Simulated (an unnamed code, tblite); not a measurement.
## Ligand exchange: C2H5Cl + C3H10BN → C2H7N + C3H8BCl

Gas-phase species: C2H5Cl `CCCl`, singlet; C3H10BN `CC(C)BN`, singlet; C2H7N (ethanamine) `CCN`, singlet; C3H8BCl `CC(C)BCl`, singlet. The partners trade Cl for NH2: C–Cl and B–NH2 bonds give way to C–NH2 and B–Cl.

Shapes, held fixed at every level: PBE0-D4/def2-TZVP. Flexible molecules stand in one conformer, not always the lowest. Programs: unnamed code, tblite 0.8.0. The zero-point and thermal change to 298 K, harmonic and unscaled (PBE0-D4/def2-TZVP), is -1.2 kJ/mol.

```tsv
level	kind	ΔH(298 K) (kJ/mol)	less CCSD(T)/CBS estimate
GFN1-xTB	semi-empirical	+19.6	-34.1
SPW92/def2-TZVPP	LDA	+57.3	+3.6
PBE0-D4/def2-TZVPP	global hybrid	+53.1	-0.6
wB97X-V/def2-TZVPP	range-separated hybrid	+52.0	-1.7
B2PLYP/def2-TZVPP	double hybrid	+56.4	+2.7
MP2/def2-TZVPP	perturbation theory	+52.4	-1.3
CCSD(T)/def2-SVP	coupled cluster or CI	+42.9	-10.8
CCSD(T)/def2-TZVPP	coupled cluster or CI	+52.0	-1.7
CCSD(T)/CBS estimate	coupled cluster or CI	+53.7	0.0
```

The highest level, CCSD(T)/CBS estimate, gives ΔH(298 K) = +53.7 kJ/mol; the levels span +19.6 to +57.3. The column of differences is taken from that level and isn't an error. No measured value is set beside it here. The CBS estimate extrapolates MP2 from def2-TZVPP and def2-QZVPP and adds CCSD(T) − MP2 in the triple-zeta set, cores frozen.

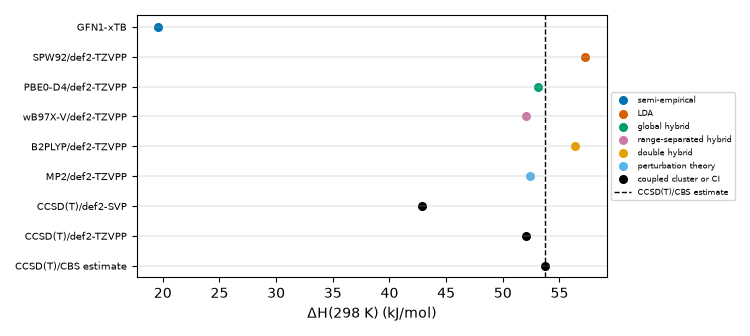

The values of the table, level by level.

Run times: 47 timed runs behind this, on 1 to 4 threads of various Arm Neoverse and Intel Xeon processors (where recorded). Of these: PBE0-D4/def2-TZVP vibrational analysis in the unnamed code (4 runs, 8 to 15 atoms), 47 s to 3.7 min each on 2 to 4 threads. Each time covers all that its run computed. Some hosts were shared, and the unnamed code was a development build.
